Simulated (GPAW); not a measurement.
# 1T-PbSSe monolayer: work function by functional and basis

Wanted: work functions and dipole of 1T-PbSSe monolayer, with the cost of each level.

Main program and level: GPAW 26.7.0; GPAW, PAW setups; layer in a repeated cell with vacuum, relaxation of atoms and in-plane cell, in the first sound run; inputs show where later runs differ.

**1. Set-up**

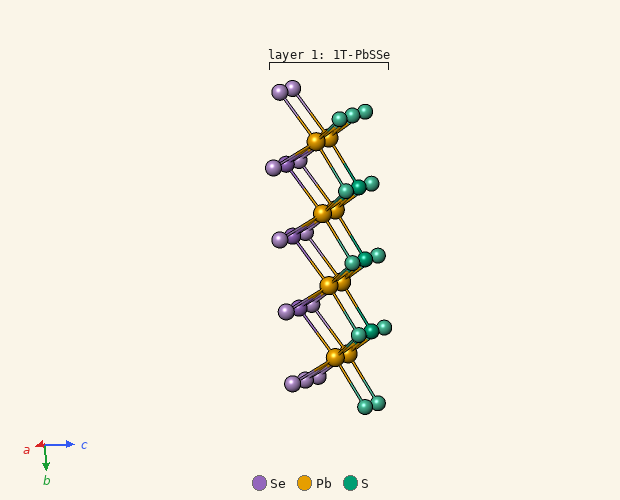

The starting structure, seen from the side, with the c axis across the page (selenium purple, lead orange, sulfur teal). 1×3×1 cells are drawn. Some periodic images of atoms are drawn too.

The cell holds 3 atoms: 1 Se, 1 Pb and 1 S. Its edges and angles: a = 3.521 Å, b = 3.521 Å, c = 16.759 Å, α = 90.0°, β = 90.0°, γ = 120.0°. Vacuum lies along c.

Structure file:

```
Se Pb S
1.0
     3.52059    0.00000    0.00000
    -1.76030    3.04892    0.00000
     0.00000    0.00000   16.75890
Se Pb S
1 1 1
Direct
  0.66667 0.33333 0.41769
  0.00000 0.00000 0.50798
  0.33333 0.66667 0.58231
```

**2. Relaxing the atoms**

The atoms are relaxed first, since the surface dipole, and with it the work function, follows the positions of the outer layers.

run.py reads:

```python
import json
import numpy as np
from ase import Atoms
from ase.filters import FrechetCellFilter
from ase.optimize import BFGS
from gpaw import GPAW, PW

slab = Atoms(
    ['Se', 'Pb', 'S'],
    positions=[
        [1.76030, 1.01631, 7.00000],
        [0.00000, 0.00000, 8.51315],
        [-0.00000, 2.03261, 9.75892]],
    cell=[[3.52059, 0.0, 0.0], [-1.7603, 3.04892, 0.0], [0.0, 0.0, 16.7589]],
    pbc=[True, True, True])

slab.calc = GPAW(mode=PW(600), xc='PBE', kpts={'size': (9, 9, 1), 'gamma': True},
                 occupations={'name': 'fermi-dirac', 'width': 0.05}, nbands='200%',
                 convergence={'density': 1e-05}, maxiter=200,
                 symmetry={'tolerance': 1e-3}, txt='slab.txt')
result = {}
# The in-plane cell is free; stress needs a cell that repeats along all three vectors
path = []
opt = BFGS(FrechetCellFilter(slab, mask=[1, 1, 0, 0, 0, 1]), maxstep=0.2)
opt.attach(lambda: path.append((slab.get_potential_energy(), slab.positions.tolist(), slab.get_forces().tolist())))
result['relaxed'] = bool(opt.run(fmax=0.02, steps=45))
result['path'] = path
result['cell'] = slab.cell.tolist()
print('in-plane lattice', slab.cell.cellpar().round(4)[[0, 1, 5]])
energy = slab.get_potential_energy()
fermi = slab.calc.get_fermi_level()
v = slab.calc.get_electrostatic_potential().mean((0, 1)) - fermi
n = slab.calc.get_pseudo_density().mean((0, 1))
L = slab.cell[2, 2]
z = np.arange(len(v)) * L / len(v)
low, high = slab.positions[:, 2].min(), slab.positions[:, 2].max()
below, above = np.interp([low - 4.8, high + 4.8], z, v)
slopes = [np.interp(x, z, np.gradient(v, z)) for x in (low - 4.8, high + 4.8)]
eps = np.array([[slab.calc.get_eigenvalues(k, s) for k in range(len(slab.calc.get_ibz_k_points()))]
                for s in range(slab.calc.get_number_of_spins())]) - fermi
top, bottom = eps[eps < 0].max(), eps[eps > 0].min()
dipole = slab.get_dipole_moment()[2]
print(f'energy {energy:.4f} eV, Fermi level {fermi:.4f} eV, dipole {dipole:.5f} e A')
print(f'potential 4.8 A off the faces, from the Fermi level: lower {below:.4f} eV, upper {above:.4f} eV')
print(f'slope of the potential there: lower {slopes[0]:.5f}, upper {slopes[1]:.5f} eV/A')
print(f'nearest levels on the mesh: {top:.4f} and {bottom:.4f} eV')
print('magnetic moment', round(slab.get_magnetic_moment(), 3))
result.update(energy=energy, fermi=fermi, dipole=dipole, below=below, above=above, slopes=slopes, edges=[top, bottom],
              z=z.tolist(), v=v.tolist(), n=n.tolist(), positions=slab.positions.tolist(),
              forces=slab.get_forces(apply_constraint=False).tolist(), moments=slab.get_magnetic_moments().tolist())
json.dump(result, open('result.json', 'w'))
```

Launch:

```console
OMP_NUM_THREADS=1 OPENBLAS_NUM_THREADS=1 python run.py
```

What it wrote:

```text
Step          Energy          fmax
BFGS:    0       -8.875753        5.870629
BFGS:    1      -10.216273        3.430348
BFGS:    2      -11.203874        1.165790
BFGS:    3      -11.340741        0.450391
BFGS:    4      -11.359196        0.169495
BFGS:    5      -11.361292        0.181355
BFGS:    6      -11.363294        0.160344
BFGS:    7      -11.365519        0.161902
BFGS:    8      -11.367026        0.137623
BFGS:    9      -11.367952        0.127920
BFGS:   10      -11.368508        0.077832
BFGS:   11      -11.368769        0.025108
BFGS:   12      -11.368837        0.004690
in-plane lattice [  3.9226   3.9226 120.0001]
energy -11.3676 eV, Fermi level -2.2256 eV, dipole -0.03853 e A
potential 4.8 A off the faces, from the Fermi level: lower 6.0162 eV, upper 6.1397 eV
slope of the potential there: lower -0.03133, upper -0.03122 eV/A
nearest levels on the mesh: -0.1616 and 0.1630 eV
magnetic moment 0.0
```

It took 7.7 min on 1 thread of Arm Neoverse V2, shared host; peak memory 0.4 GiB.

Numbers from this step:

- dipole along the normal: -0.03853 e·Å
- levels nearest the Fermi level on the mesh: -0.1616, 0.1630 eV from the Fermi level

Table of electrostatic potential energy of an electron (without an applied field's), less the Fermi level, planar mean by z:

| z (Å) | electrostatic potential energy of an electron (without an applied field's), less the Fermi level, planar mean (eV) |
| --- | --- |
| 0 | 6.08 |
| 1 | 6.05 |
| 2 | 6.02 |
| 3 | 5.98 |
| 4 | 5.94 |
| 5 | 5.73 |
| 6 | 2.20 |
| 7 | -10.5 |
| 8 | -8.07 |
| 9 | -7.27 |
| 10 | -10.6 |
| 11 | 4.67 |
| 12 | 6.15 |
| 13 | 6.19 |
| 14 | 6.16 |
| 15 | 6.13 |
| 16 | 6.10 |

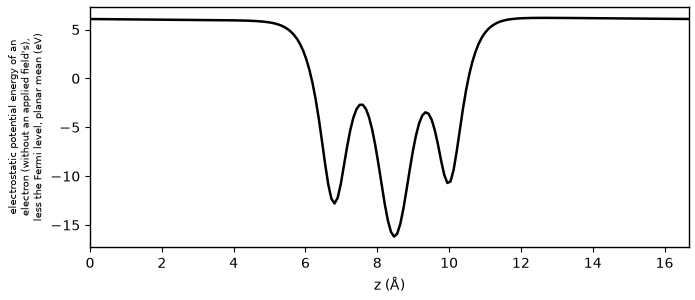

Electrostatic potential energy of an electron (without an applied field's), less the Fermi level, planar mean against z.

Table of pseudo valence density, planar mean by z:

| z (Å) | pseudo valence density, planar mean (e/Å³) |
| --- | --- |
| 3 | 2.6e-5 |
| 4 | 4.9e-4 |
| 5 | 0.00964 |
| 6 | 0.157 |
| 7 | 0.252 |
| 8 | 0.484 |
| 9 | 0.472 |
| 10 | 0.273 |
| 11 | 0.0810 |
| 12 | 0.00390 |
| 13 | 1.9e-4 |
| 14 | 9.2e-6 |

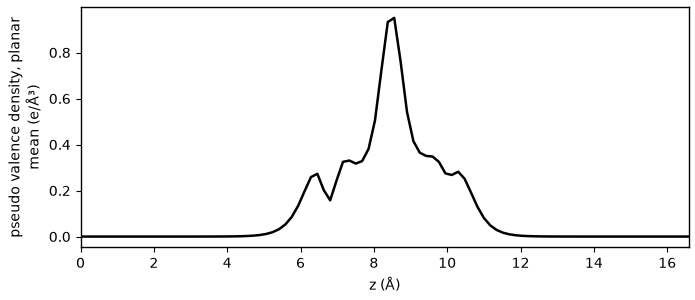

Pseudo valence density, planar mean against z.

The relaxation lowered the energy of the cell by 2.49 eV (energies extrapolated to zero smearing; the optimiser's log prints free energies). The largest force left on a free atom is 0.0047 eV/Å.

**3. Plane waves, PBE**

The work function is the vacuum plateau of the electrostatic potential less the Fermi level; a dipole layer lets the two faces have plateaus of their own.

This step: GPAW, PAW setups; slab in vacuum (GPAW 26.7.0).

The cell differs from the one that the last finished run ended in (c 16.759 → 17.209 Å).

run.py: that of step 2 with these lines changed.

```diff
@@ -3,4 +3,2 @@
 from ase import Atoms
-from ase.filters import FrechetCellFilter
-from ase.optimize import BFGS
 from gpaw import GPAW, PW
@@ -10,21 +8,14 @@
     positions=[
-        [1.76030, 1.01631, 7.00000],
-        [0.00000, 0.00000, 8.51315],
-        [-0.00000, 2.03261, 9.75892]],
-    cell=[[3.52059, 0.0, 0.0], [-1.7603, 3.04892, 0.0], [0.0, 0.0, 16.7589]],
-    pbc=[True, True, True])
+        [1.96132, 1.13237, 7.00000],
+        [-0.00000, 0.00000, 8.68540],
+        [0.00000, 2.26472, 10.20889]],
+    cell=[[3.92262, 0.0, 0.0], [-1.96131, 3.39709, 0.0], [0.0, 0.0, 17.2089]],
+    pbc=[True, True, False])
 
-slab.calc = GPAW(mode=PW(600), xc='PBE', kpts={'size': (9, 9, 1), 'gamma': True},
+slab.calc = GPAW(mode=PW(400), xc='PBE', kpts={'size': (9, 9, 1), 'gamma': True},
                  occupations={'name': 'fermi-dirac', 'width': 0.05}, nbands='200%',
                  convergence={'density': 1e-05}, maxiter=200,
+                 poissonsolver={'dipolelayer': 'xy'},
                  symmetry={'tolerance': 1e-3}, txt='slab.txt')
 result = {}
-# The in-plane cell is free; stress needs a cell that repeats along all three vectors
-path = []
-opt = BFGS(FrechetCellFilter(slab, mask=[1, 1, 0, 0, 0, 1]), maxstep=0.2)
-opt.attach(lambda: path.append((slab.get_potential_energy(), slab.positions.tolist(), slab.get_forces().tolist())))
-result['relaxed'] = bool(opt.run(fmax=0.02, steps=45))
-result['path'] = path
-result['cell'] = slab.cell.tolist()
-print('in-plane lattice', slab.cell.cellpar().round(4)[[0, 1, 5]])
 energy = slab.get_potential_energy()
```

What it wrote:

```text
energy -11.2610 eV, Fermi level -2.3302 eV, dipole -0.02659 e A
potential 4.8 A off the faces, from the Fermi level: lower 5.9024 eV, upper 6.2641 eV
slope of the potential there: lower -0.00014, upper 0.00007 eV/A
nearest levels on the mesh: -0.1613 and 0.1625 eV
magnetic moment 0.0
```

Wall time 20 s (1 thread); peak memory 0.2 GiB.

This step gave:

```yaml
dipole_along_the_normal: -0.02659 e·Å
levels_nearest_the_fermi_level_on_the_mesh: -0.1613, 0.1625 eV from the Fermi level
upper_work_function: 6.264 eV
lower_work_function: 5.902 eV
```

The electrostatic potential energy of an electron (without an applied field's), less the Fermi level, planar mean by z:

| z (Å) | electrostatic potential energy of an electron (without an applied field's), less the Fermi level, planar mean (eV) |
| --- | --- |
| 0 | 6.08 |
| 1 | 5.90 |
| 2 | 5.90 |
| 3 | 5.90 |
| 4 | 5.90 |
| 5 | 5.80 |
| 6 | 3.86 |
| 7 | -12.7 |
| 8 | -4.33 |
| 9 | -11.9 |
| 10 | -8.68 |
| 11 | 3.27 |
| 12 | 6.13 |
| 13 | 6.26 |
| 14 | 6.26 |
| 15 | 6.26 |
| 16 | 6.26 |
| 17 | 6.19 |

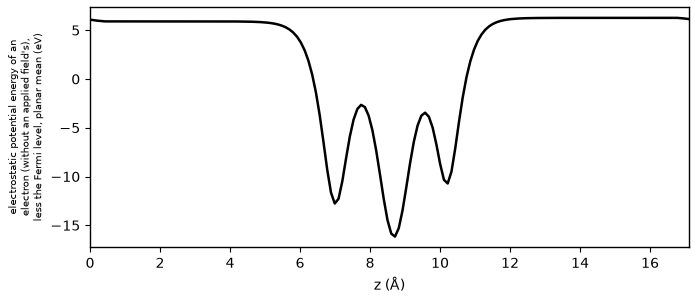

Electrostatic potential energy of an electron (without an applied field's), less the Fermi level, planar mean against z.

Table of pseudo valence density, planar mean by z:

| z (Å) | pseudo valence density, planar mean (e/Å³) |
| --- | --- |
| 3 | 1.3e-5 |
| 4 | 2.8e-4 |
| 5 | 0.00529 |
| 6 | 0.0942 |
| 7 | 0.184 |
| 8 | 0.364 |
| 9 | 0.674 |
| 10 | 0.315 |
| 11 | 0.141 |
| 12 | 0.00746 |
| 13 | 3.5e-4 |
| 14 | 1.6e-5 |

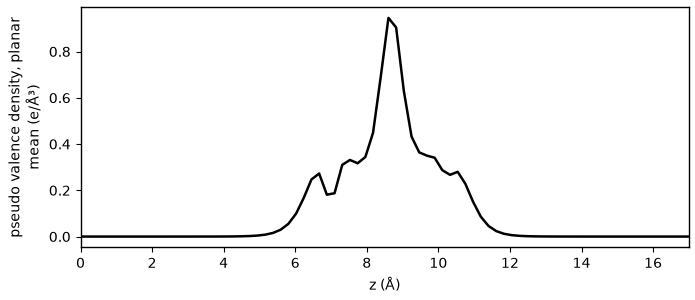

Pseudo valence density, planar mean, plotted against z.

The potential is flat to 1.4e-4 eV/Å where it is read, so the vacuum is wide enough.

**4. Self-consistent run: xc = "RPBE"**

The same geometry under RPBE, to see how far the functional moves the levels against the vacuum.

run.py: that of step 3 with these lines changed.

```diff
@@ -14,3 +14,3 @@
 
-slab.calc = GPAW(mode=PW(400), xc='PBE', kpts={'size': (9, 9, 1), 'gamma': True},
+slab.calc = GPAW(mode=PW(400), xc='RPBE', kpts={'size': (9, 9, 1), 'gamma': True},
                  occupations={'name': 'fermi-dirac', 'width': 0.05}, nbands='200%',
```

What it wrote:

```text
energy -10.3612 eV, Fermi level -2.2322 eV, dipole -0.02737 e A
potential 4.8 A off the faces, from the Fermi level: lower 5.8045 eV, upper 6.1768 eV
slope of the potential there: lower -0.00015, upper 0.00007 eV/A
nearest levels on the mesh: -0.1857 and 0.1871 eV
magnetic moment 0.0
```

Elapsed: 20 s, on 1 thread; peak memory 0.2 GiB.

Numbers from this step:

| Quantity | Value |
| --- | --- |
| dipole along the normal | -0.02737 e·Å |
| levels nearest the Fermi level on the mesh | -0.1857, 0.1871 eV from the Fermi level |
| upper work function | 6.177 eV |
| lower work function | 5.805 eV |

Electrostatic potential energy of an electron (without an applied field's), less the Fermi level, planar mean against z:

| z (Å) | electrostatic potential energy of an electron (without an applied field's), less the Fermi level, planar mean (eV) |
| --- | --- |
| 0 | 5.99 |
| 2 | 5.80 |
| 4 | 5.80 |
| 6 | 3.76 |
| 8 | -4.45 |
| 10 | -8.79 |
| 12 | 6.03 |
| 14 | 6.18 |
| 16 | 6.18 |

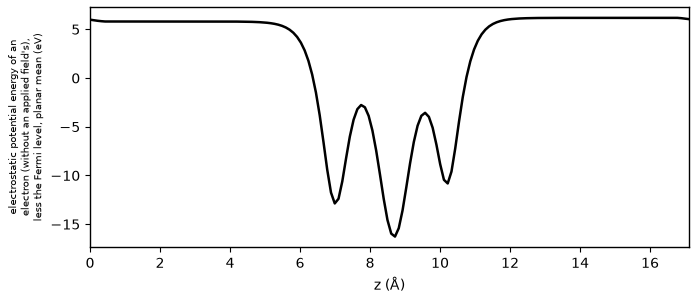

Electrostatic potential energy of an electron (without an applied field's), less the Fermi level, planar mean, plotted against z.

Table of pseudo valence density, planar mean by z:

| z (Å) | pseudo valence density, planar mean (e/Å³) |
| --- | --- |
| 2 | 1.4e-6 |
| 4 | 3.0e-4 |
| 6 | 0.0944 |
| 8 | 0.363 |
| 10 | 0.314 |
| 12 | 0.00742 |
| 14 | 1.8e-5 |

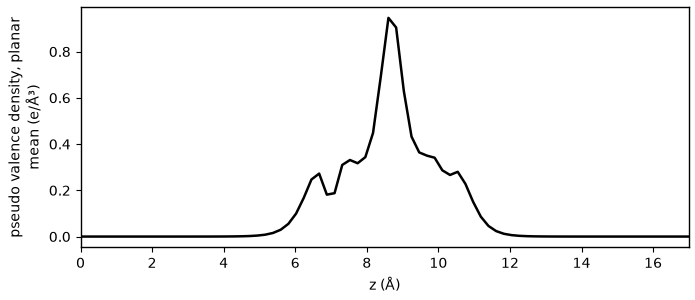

Pseudo valence density, planar mean, plotted against z.

Force by atom:

| atom | x (eV/Å) | y (eV/Å) | z (eV/Å) | size |
| --- | --- | --- | --- | --- |
| Se1 | 0.000 | 0.000 | -0.164 | 0.164 |
| Pb2 | 0.000 | 0.000 | 0.014 | 0.014 |
| S3 | 0.000 | 0.000 | 0.151 | 0.151 |

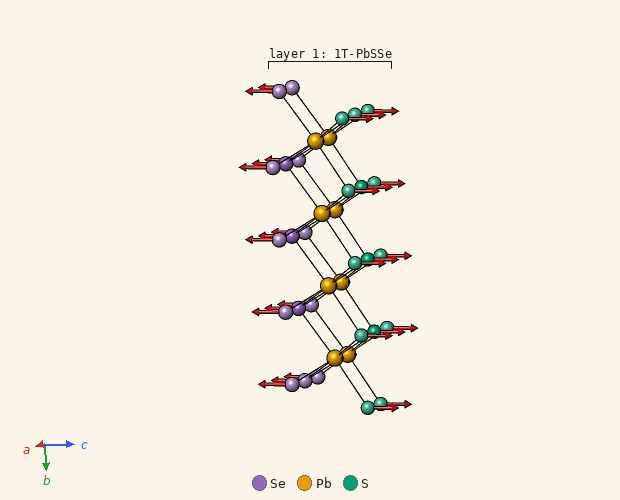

Force as arrows, the longest 0.164 eV/Å. 1×3×1 cells are drawn. Some periodic images of atoms are drawn too.

The upper face's work function is 6.177 eV, against 6.264 eV in the first plane-wave PBE run at this geometry.

**5. OptPBE vdW: xc = "optPBE-vdW"**

The same geometry under optPBE-vdW, to see how far the functional moves the levels against the vacuum (the van der Waals functionals take revPBE setups).

run.py: that of step 4 with these lines changed.

```diff
@@ -14,3 +14,3 @@
 
-slab.calc = GPAW(mode=PW(400), xc='RPBE', kpts={'size': (9, 9, 1), 'gamma': True},
+slab.calc = GPAW(mode=PW(400), xc='optPBE-vdW', kpts={'size': (9, 9, 1), 'gamma': True},
                  occupations={'name': 'fermi-dirac', 'width': 0.05}, nbands='200%',
```

What it wrote:

```text
energy -43.9193 eV, Fermi level -2.4832 eV, dipole -0.02762 e A
potential 4.8 A off the faces, from the Fermi level: lower 6.1098 eV, upper 6.4854 eV
slope of the potential there: lower -0.00017, upper 0.00009 eV/A
nearest levels on the mesh: -0.1623 and 0.1635 eV
magnetic moment 0.0
```

Run time: 27 s. Hardware: 1 thread; peak memory 0.37 GiB.

This step gave:

| Item | Value |
| --- | --- |
| dipole along the normal | -0.02762 e·Å |
| levels nearest the Fermi level on the mesh | -0.1623, 0.1635 eV from the Fermi level |
| upper work function | 6.485 eV |
| lower work function | 6.110 eV |

Electrostatic potential energy of an electron (without an applied field's), less the Fermi level, planar mean against z:

| z (Å) | electrostatic potential energy of an electron (without an applied field's), less the Fermi level, planar mean (eV) |
| --- | --- |
| 0 | 6.30 |
| 2 | 6.11 |
| 4 | 6.10 |
| 6 | 3.98 |
| 8 | -4.36 |
| 10 | -8.64 |
| 12 | 6.33 |
| 14 | 6.48 |
| 16 | 6.49 |

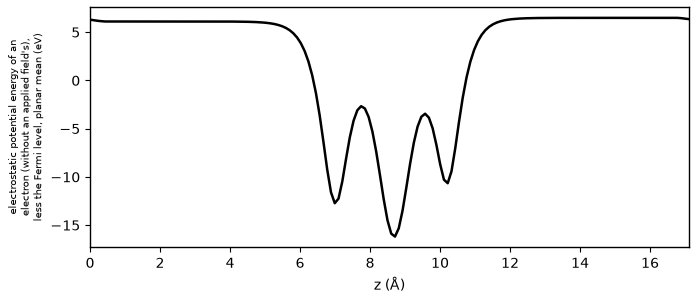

Electrostatic potential energy of an electron (without an applied field's), less the Fermi level, planar mean against z.

The upper face's work function is 6.485 eV, against 6.264 eV in the first plane-wave PBE run at this geometry.

**6. Self-consistent run: xc = "LDA"**

The same geometry under LDA, to see how far the functional moves the levels against the vacuum.

run.py: that of step 5 with these lines changed.

```diff
@@ -14,3 +14,3 @@
 
-slab.calc = GPAW(mode=PW(400), xc='optPBE-vdW', kpts={'size': (9, 9, 1), 'gamma': True},
+slab.calc = GPAW(mode=PW(400), xc='LDA', kpts={'size': (9, 9, 1), 'gamma': True},
                  occupations={'name': 'fermi-dirac', 'width': 0.05}, nbands='200%',
```

What it wrote:

```text
energy -12.9644 eV, Fermi level -2.5896 eV, dipole -0.02412 e A
potential 4.8 A off the faces, from the Fermi level: lower 6.1609 eV, upper 6.4891 eV
slope of the potential there: lower -0.00013, upper 0.00006 eV/A
nearest levels on the mesh: -0.1172 and 0.1164 eV
magnetic moment 0.0
```

Run time: 19 s. Hardware: 1 thread; peak memory 0.19 GiB.

Numbers from this step:

```yaml
dipole_along_the_normal: -0.02412 e·Å
levels_nearest_the_fermi_level_on_the_mesh: -0.1172, 0.1164 eV from the Fermi level
upper_work_function: 6.489 eV
lower_work_function: 6.161 eV
```

The upper face's work function is 6.489 eV, against 6.264 eV in the first plane-wave PBE run at this geometry.

**7. Self-consistent run: xc = "revPBE"**

The same geometry under revPBE, to see how far the functional moves the levels against the vacuum.

run.py: that of step 6 with these lines changed.

```diff
@@ -14,3 +14,3 @@
 
-slab.calc = GPAW(mode=PW(400), xc='LDA', kpts={'size': (9, 9, 1), 'gamma': True},
+slab.calc = GPAW(mode=PW(400), xc='revPBE', kpts={'size': (9, 9, 1), 'gamma': True},
                  occupations={'name': 'fermi-dirac', 'width': 0.05}, nbands='200%',
```

What it wrote:

```text
energy -10.4718 eV, Fermi level -2.2396 eV, dipole -0.02702 e A
potential 4.8 A off the faces, from the Fermi level: lower 5.8038 eV, upper 6.1713 eV
slope of the potential there: lower -0.00014, upper 0.00007 eV/A
nearest levels on the mesh: -0.1803 and 0.1817 eV
magnetic moment 0.0
```

It took 20 s on 1 thread; peak memory 0.2 GiB.

This step gave:

```
dipole along the normal                    : -0.02702 e·Å
levels nearest the Fermi level on the mesh : -0.1803, 0.1817 eV from the Fermi level
upper work function                        : 6.171 eV
lower work function                        : 5.804 eV
```

The upper face's work function is 6.171 eV, against 6.264 eV in the first plane-wave PBE run at this geometry.

**8. Self-consistent run: xc = "vdW-DF2"**

The same geometry under vdW-DF2, to see how far the functional moves the levels against the vacuum (the van der Waals functionals take revPBE setups).

run.py: that of step 7 with these lines changed.

```diff
@@ -14,3 +14,3 @@
 
-slab.calc = GPAW(mode=PW(400), xc='revPBE', kpts={'size': (9, 9, 1), 'gamma': True},
+slab.calc = GPAW(mode=PW(400), xc='vdW-DF2', kpts={'size': (9, 9, 1), 'gamma': True},
                  occupations={'name': 'fermi-dirac', 'width': 0.05}, nbands='200%',
```

What it wrote:

```text
energy -272.3918 eV, Fermi level -2.5748 eV, dipole -0.02977 e A
potential 4.8 A off the faces, from the Fermi level: lower 6.2536 eV, upper 6.6584 eV
slope of the potential there: lower -0.00039, upper 0.00017 eV/A
nearest levels on the mesh: -0.1369 and 0.1394 eV
magnetic moment 0.0
```

Elapsed: 27 s, on 1 thread; peak memory 0.37 GiB.

Numbers from this step:

| Quantity | Value |
| --- | --- |
| dipole along the normal | -0.02977 e·Å |
| levels nearest the Fermi level on the mesh | -0.1369, 0.1394 eV from the Fermi level |
| upper work function | 6.658 eV |
| lower work function | 6.254 eV |

The electrostatic potential energy of an electron (without an applied field's), less the Fermi level, planar mean by z:

| z (Å) | electrostatic potential energy of an electron (without an applied field's), less the Fermi level, planar mean (eV) |
| --- | --- |
| 0 | 6.46 |
| 1 | 6.25 |
| 2 | 6.25 |
| 3 | 6.25 |
| 4 | 6.24 |
| 5 | 6.12 |
| 6 | 4.04 |
| 7 | -12.7 |
| 8 | -4.54 |
| 9 | -12.1 |
| 10 | -8.61 |
| 11 | 3.51 |
| 12 | 6.49 |
| 13 | 6.65 |
| 14 | 6.66 |
| 15 | 6.66 |
| 16 | 6.66 |
| 17 | 6.58 |

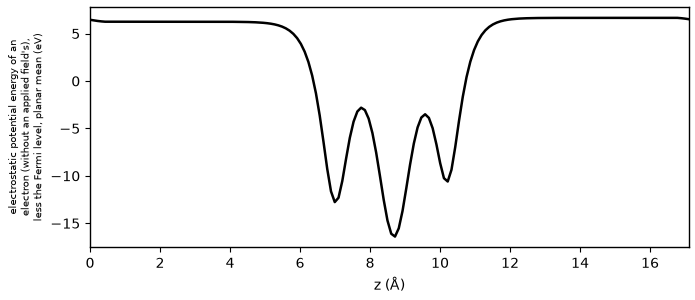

Electrostatic potential energy of an electron (without an applied field's), less the Fermi level, planar mean, plotted against z.

The upper face's work function is 6.658 eV, against 6.264 eV in the first plane-wave PBE run at this geometry.

(Continued in part 2 of 2.)

[Logs are printed without paths, hosts, clocks, repeated set-up lines and the standing remarks that a program may print on its own settings, such as how far it seeks lower states.]

[Hosts, paths, dates, database ids (printed as entryN), source tags and the programs' standing remarks are cut or masked in the printed files.]
